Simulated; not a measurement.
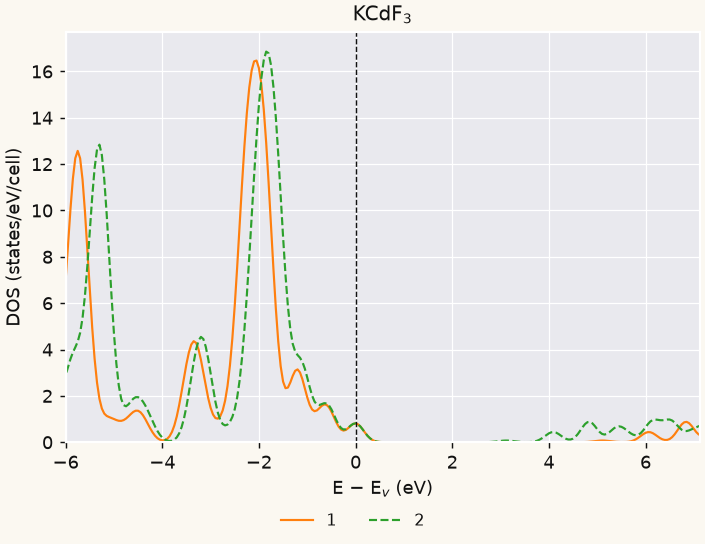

Total densities of states of KCdF₃, space group Pm-3m, 5 atoms in the cell, cubic perovskite type, by two methods on the same cell. The curves are built from the levels of the k mesh with Gaussians 0.4 eV wide, which also blur the band edges. Each is counted from its own valence-band top.

### Which curve is which? The methods: PBE, HSE06.

1 is HSE06; 2 is PBE. HSE06 gives a gap of 5.11 eV and PBE gives a gap of 3.12 eV.

Settings. HSE06: DFT, HSE06, plane waves, PAW, no spin polarisation, 4×4×4 k mesh, 420 eV cutoff. PBE: DFT, PBE, plane waves, PAW, no spin polarisation, 4×4×4 k mesh, 420 eV cutoff.

Timing: of two timed runs behind this (inputs of 5 atoms), the shorter took 0.62 s of wall time and the longer 14 s, on 4 threads of Arm Neoverse V1. The hosts were shared with other jobs. The program was a development build.
